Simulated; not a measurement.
# Run report: CH7BFN, geometry relaxation (part 1 of 2)

- system: CH7BFN
- method: RKS B3LYP-D4/6-31G*

It belongs to a series of runs on one base structure; here: end point B relaxed. Figures and captions count atoms from 1; the log counts them from 0 in places.

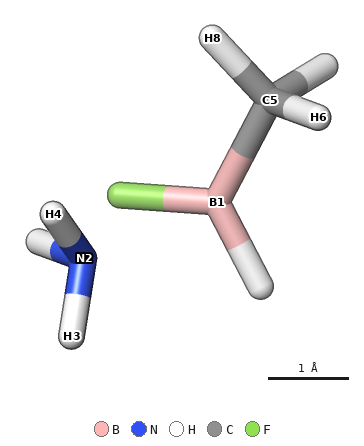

The starting structure (stick view, seen at a tilt; atoms are numbered from 1 in the order of the input). Bond lengths as drawn: B–C 1.56 Å, B–F 1.34 Å, B–H 1.20 Å, C–H 1.09 to 1.10 Å and H–N 1.02 to 1.04 Å.

### Results in brief

- outcome: converged
- total energy: −6036.7620 eV
- mean-field energy: −6036.5204 eV
- largest force (length of the vector) at the end: 0.010 eV/Å
- hardware: 1 thread of Arm Neoverse V2, 24 GiB of memory available, shared host
- wall time: 52 s
- peak memory: 0.16 GiB

### Input
```yaml
crystal:
  periodic: [false, false, false]
  atoms:
    - { symbol: B, position_ang: [-0.063161, 0.476033, -0.50199] }
    - { symbol: "N", position_ang: [0.023918, 0.01221, 2.197454] }
    - { symbol: H, position_ang: [-0.790066, -0.364515, 2.681639] }
    - { symbol: H, position_ang: [0.811752, -0.039405, 2.837136] }
    - { symbol: C, position_ang: [1.389688, 0.073456, -0.921466] }
    - { symbol: H, position_ang: [1.587022, -0.988906, -0.747961] }
    - { symbol: H, position_ang: [1.514126, 0.241722, -2.000255] }
    - { symbol: H, position_ang: [2.153643, 0.665699, -0.406671] }
    - { symbol: H, position_ang: [-1.039935, -0.182707, -0.733439] }
    - { symbol: F, position_ang: [-0.289161, 1.687703, 0.013077] }
    - { symbol: H, position_ang: [-0.168724, 1.017008, 2.025376] }
basis:
  gaussian: { orbitals: "6-31G*" }
hamiltonian:
  xc: b3lyp
  dispersion: d4
relax:
  f_tol: 0.03
  max_steps: 50
```

Run as:
```bash
dft run input.yaml --threads 1 --pin off --max-ram 2048MiB --backend cpu --events-out ev --progress --plain --runs-dir out
```

### The program's output
```
The last accepted step is kept in [file] (removed where the run ends without a failure and the disk answers)
Engine: dft, aarch64-unknown-linux-gnu
Functional definition: B3LYP
  parameter a0 = 0.2
  parameter ax = 0.72
  parameter ac = 0.81
  exchange = (1 - a0 - ax)*slater_x + ax*b88_x + a0*exact_x
  correlation = (1 - ac)*vwn_rpa_c + ac*lyp_c
861 factors; integrals over basis functions are off by at most 4.1e-4 eV
mean field evaluation 1: about -6027.3922 eV, gradient 6.6e1 eV
mean field evaluation 2: about -6021.4224 eV, gradient 8.2e1 eV
mean field evaluation 4: about -6035.9458 eV, gradient 2.8e0 eV
mean field evaluation 8: about -6035.9703 eV, gradient 9.7e-2 eV
mean field -6035.97033880 eV, -221.8178186232 hartree, gradient 2.5e-5 eV, S^2 0.000000; 0 other end points of the search recorded, 0 dependent functions left out
the calculation of the forces begins
reference -6035.97053576 eV, -221.8178258615 hartree; 17, 17 occupied and 57, 57 virtual orbitals, 861 factors
relax step   1: F+E_penalty+E_count = -6036.17973352 eV  Δ(F+E_penalty+E_count) = +0.000e0 eV  max|allowed force component| = 8.230e-1 eV/Å  Δτ_max = 0.0000 Å  (24 SCF iters, accepted)
these checks for a lower state are left out or cut short: starts, cluster_reference, orbital_swaps, neighbouring_geometries, increment
861 factors; integrals over basis functions are off by at most 4.3e-4 eV
mean field evaluation 16: about -6035.4724 eV, gradient 1.1e1 eV
mean field -6036.03641365 eV, -221.8202468292 hartree, gradient 1.7e-5 eV, S^2 0.000000; 0 other end points of the search recorded, 0 dependent functions left out
[... from here on the field's lines of each further geometry are left out, up to the last ...]
relax step   2: F+E_penalty+E_count = -6036.25151270 eV  Δ(F+E_penalty+E_count) = -7.178e-2 eV  max|allowed force component| = 8.429e-1 eV/Å  Δτ_max = 0.1946 Å  (27 SCF iters, accepted)
relax step   3: F+E_penalty+E_count = -6036.35352244 eV  Δ(F+E_penalty+E_count) = -1.020e-1 eV  max|allowed force component| = 1.059e0 eV/Å  Δτ_max = 0.1950 Å  (25 SCF iters, accepted)
relax step   4: F+E_penalty+E_count = -6036.50853104 eV  Δ(F+E_penalty+E_count) = -1.550e-1 eV  max|allowed force component| = 8.160e-1 eV/Å  Δτ_max = 0.1953 Å  (26 SCF iters, accepted)
relax step   5: F+E_penalty+E_count = -6036.65873573 eV  Δ(F+E_penalty+E_count) = -1.502e-1 eV  max|allowed force component| = 1.046e0 eV/Å  Δτ_max = 0.1906 Å  (26 SCF iters, accepted)
relax step   6: F+E_penalty+E_count = -6036.69330122 eV  Δ(F+E_penalty+E_count) = -3.457e-2 eV  max|allowed force component| = 7.056e-1 eV/Å  Δτ_max = 0.1097 Å  (23 SCF iters, accepted)
relax step   7: F+E_penalty+E_count = -6036.71126964 eV  Δ(F+E_penalty+E_count) = -1.797e-2 eV  max|allowed force component| = 1.488e-1 eV/Å  Δτ_max = 0.1703 Å  (25 SCF iters, accepted)
relax step   8: F+E_penalty+E_count = -6036.72470268 eV  Δ(F+E_penalty+E_count) = -1.343e-2 eV  max|allowed force component| = 4.153e-1 eV/Å  Δτ_max = 0.2000 Å  (25 SCF iters, accepted)
relax step   9: F+E_penalty+E_count = -6036.67190428 eV  Δ(F+E_penalty+E_count) = +5.280e-2 eV  max|allowed force component| = 1.212e0 eV/Å  Δτ_max = 0.1976 Å  (25 SCF iters, rejected (line search))
relax step  10: F+E_penalty+E_count = -6036.74135686 eV  Δ(F+E_penalty+E_count) = -1.665e-2 eV  max|allowed force component| = 9.580e-2 eV/Å  Δτ_max = 0.0982 Å  (22 SCF iters, accepted)
relax step  11: F+E_penalty+E_count = -6036.75075182 eV  Δ(F+E_penalty+E_count) = -9.395e-3 eV  max|allowed force component| = 6.337e-2 eV/Å  Δτ_max = 0.1000 Å  (22 SCF iters, accepted)
relax step  12: F+E_penalty+E_count = -6036.74594054 eV  Δ(F+E_penalty+E_count) = +4.811e-3 eV  max|allowed force component| = 6.114e-1 eV/Å  Δτ_max = 0.1494 Å  (22 SCF iters, rejected (line search))
relax step  13: F+E_penalty+E_count = -6036.75645851 eV  Δ(F+E_penalty+E_count) = -5.707e-3 eV  max|allowed force component| = 4.169e-2 eV/Å  Δτ_max = 0.0747 Å  (22 SCF iters, accepted)
relax step  14: F+E_penalty+E_count = -6036.75938787 eV  Δ(F+E_penalty+E_count) = -2.929e-3 eV  max|allowed force component| = 1.392e-1 eV/Å  Δτ_max = 0.0736 Å  (23 SCF iters, accepted)
relax step  15: F+E_penalty+E_count = -6036.76089212 eV  Δ(F+E_penalty+E_count) = -1.504e-3 eV  max|allowed force component| = 1.154e-1 eV/Å  Δτ_max = 0.0500 Å  (23 SCF iters, accepted)
the calculation of the forces begins
reference -6036.52037220 eV, -221.8380319777 hartree; 17, 17 occupied and 57, 57 virtual orbitals, 861 factors
relax step  16: F+E_penalty+E_count = -6036.76181078 eV  Δ(F+E_penalty+E_count) = -9.187e-4 eV  max|allowed force component| = 8.376e-3 eV/Å  Δτ_max = 0.0239 Å  (24 SCF iters, accepted)
```

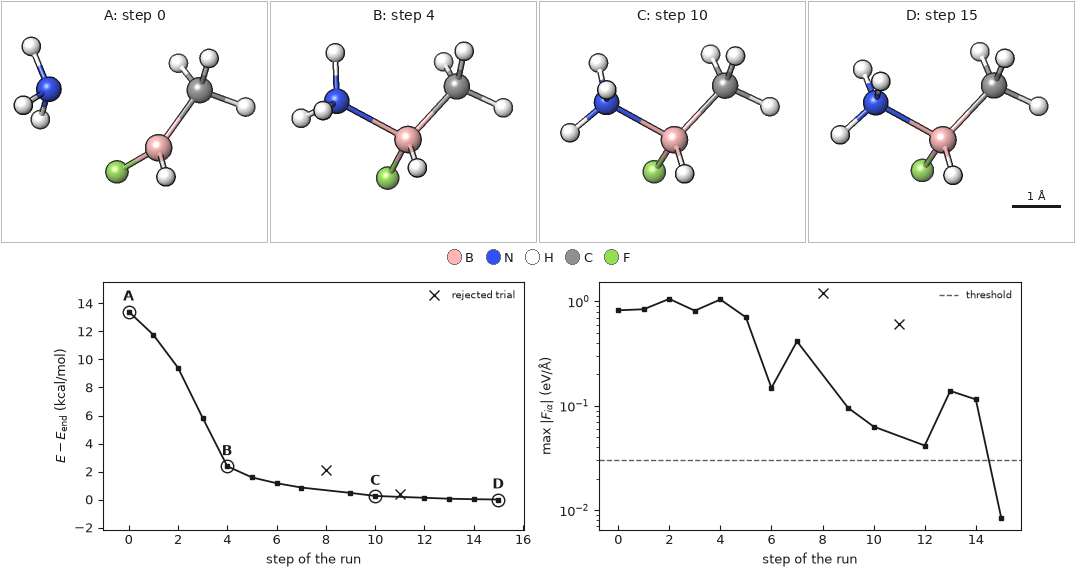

Frames of the relaxation (ball-and-stick view, seen at a tilt) above the curves, on which the letters mark them (the first geometry is step 0 here and step 1 in the log).

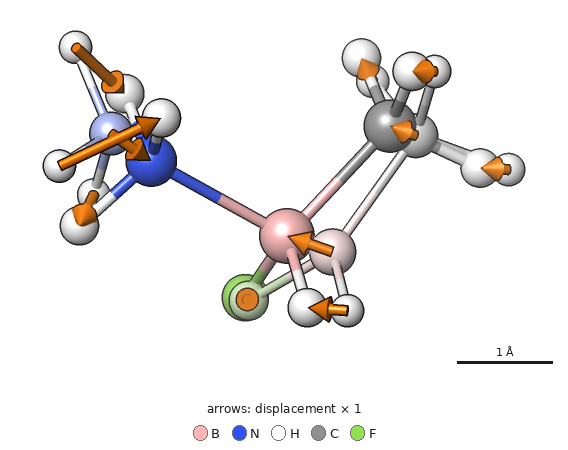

Start (faint) and end (solid) with the displacements as orange arrows, at true length (ball-and-stick view, seen at a tilt). The two geometries are laid on each other by the best rigid fit. Over 15 geometry steps the energy falls by 13.4 kcal/mol. Largest force component: 0.82 eV/Å at the start, 0.0084 eV/Å at the end. The line search rejected the trial steps at points 8, 11 (counted from 0) and went back. The largest move after the best rigid fit is that of H3, 1.19 Å. Largest moves by element: H 1.19 Å, N 0.56 Å, B 0.51 Å, C 0.33 Å, F 0.32 Å. Distances before and after: B1–N2 2.740 → 1.708 Å, B1–F10 1.336 → 1.400 Å, B1–C5 1.565 → 1.604 Å, B1–H9 1.201 → 1.219 Å. New bonds form: B1–N2 (2.74 → 1.71 Å). Among the angles that change: C5–B1–H9 124.2° → 116.2°, C5–B1–F10 119.6° → 114.9°, H9–B1–F10 115.7° → 113.7°. (Atoms are counted from 1 in the order of the input.)

```
861 factors; integrals over basis functions are off by at most 1.0e-3 eV
mean field -6036.52017808 eV, -221.8380248442 hartree, gradient 4.0e-5 eV, S^2 0.000000; 1 other end points of the search recorded, 0 dependent functions left out
the calculation of the forces begins
reference -6036.52037220 eV, -221.8380319777 hartree; 17, 17 occupied and 57, 57 virtual orbitals, 861 factors
Total energy: -6036.76200489 eV, -221.8469118154 hartree
Atom 0 at    -0.041454     0.556147     0.004438 Å, force    -0.008376    -0.005065    -0.002295 eV/Å
Atom 1 at     0.031258     0.242354     1.681390 Å, force     0.003701     0.003636     0.006541 eV/Å
Atom 2 at    -0.022913    -0.754232     1.891690 Å, force     0.005824    -0.002565    -0.002863 eV/Å
Atom 3 at     0.898549     0.609426     2.078172 Å, force    -0.005193    -0.001538    -0.003967 eV/Å
Atom 4 at     1.295654    -0.069479    -0.624039 Å, force    -0.001115    -0.002033     0.006135 eV/Å
Atom 5 at     1.374943    -1.157855    -0.484513 Å, force    -0.000952     0.002090    -0.002486 eV/Å
Atom 6 at     1.316654     0.104260    -1.707510 Å, force     0.001579    -0.000490    -0.001498 eV/Å
Atom 7 at     2.214143     0.384483    -0.219072 Å, force     0.000616    -0.000861    -0.002694 eV/Å
Atom 8 at    -1.088027     0.016054    -0.309533 Å, force     0.006802     0.003070     0.000852 eV/Å
Atom 9 at    -0.103242     1.954351    -0.013273 Å, force     0.002376     0.001125     0.000851 eV/Å
Atom 10 at    -0.746463     0.712790     2.145151 Å, force    -0.005261     0.002632     0.001424 eV/Å
Dipole moment:     0.067434    -0.383994     1.035909 e Å
```

### Trajectory as extended XYZ (Å, eV, eV/Å), 16 frames, from step=1 to step=16
```
11
Properties=species:S:1:pos:R:3:forces:R:3 step=1 energy=-6036.17973
B    -0.0632    0.4760   -0.5020    0.0746  -0.4822   0.1440
N     0.0239    0.0122    2.1975   -0.2783   0.7798  -0.4087
H    -0.7901   -0.3645    2.6816    0.0622   0.0016   0.0140
H     0.8118   -0.0394    2.8371    0.0516  -0.0233   0.0727
C     1.3897    0.0735   -0.9215    0.0125   0.0233   0.0323
H     1.5870   -0.9889   -0.7480   -0.0283  -0.0355   0.0147
H     1.5141    0.2417   -2.0003    0.0120   0.0032  -0.0818
H     2.1536    0.6657   -0.4067    0.0216   0.0081  -0.0024
H    -1.0399   -0.1827   -0.7334    0.0313   0.0048  -0.0195
F    -0.2892    1.6877    0.0131   -0.1269   0.5431  -0.0568
H    -0.1687    1.0170    2.0254    0.1675  -0.8230   0.2915
11
Properties=species:S:1:pos:R:3:forces:R:3 step=2 energy=-6036.25151
B    -0.0525    0.4792   -0.3946   -0.2280   0.5513  -0.2108
N     0.0070    0.0286    2.0932   -0.0162   0.8429  -0.0512
H    -0.7734   -0.4130    2.5821    0.0356  -0.0026  -0.1502
H     0.8398   -0.1371    2.6712   -0.2247   0.0987  -0.2808
C     1.3874    0.0746   -0.8613    0.1844  -0.1004   0.1576
H     1.6064   -0.9729   -0.6171    0.0427   0.0653  -0.0193
H     1.4540    0.1604   -1.9618   -0.0627   0.0219   0.1753
H     2.1703    0.7176   -0.4327   -0.0529  -0.1045  -0.0661
H    -1.0260   -0.1798   -0.6369    0.0201  -0.0975   0.2312
F    -0.3032    1.7901   -0.1071    0.1029  -0.4650   0.0861
H    -0.1807    1.0506    2.1080    0.1988  -0.8101   0.1281
11
Properties=species:S:1:pos:R:3:forces:R:3 step=3 energy=-6036.35352
B    -0.0567    0.4738   -0.3376   -0.2537   0.5507   0.6156
N     0.0068    0.1121    1.9723   -0.1667  -1.0591  -0.0914
H    -0.7434   -0.4322    2.4139    0.1112   0.0874  -0.3230
H     0.8507   -0.1492    2.4769    0.2102   0.0263  -0.1044
C     1.3827    0.0641   -0.8067    0.1606  -0.0591  -0.1102
H     1.6097   -0.9791   -0.5490    0.0338   0.0733  -0.0246
H     1.4317    0.1319   -1.9107    0.0088  -0.0048   0.2046
H     2.1716    0.7181   -0.4038   -0.0993  -0.1158  -0.0514
H    -1.0294   -0.2038   -0.5313    0.0339  -0.0511   0.0093
F    -0.3112    1.7951   -0.0746    0.0736  -0.3604  -0.2587
H    -0.1836    1.0675    2.1936   -0.1122   0.9125   0.1342
```
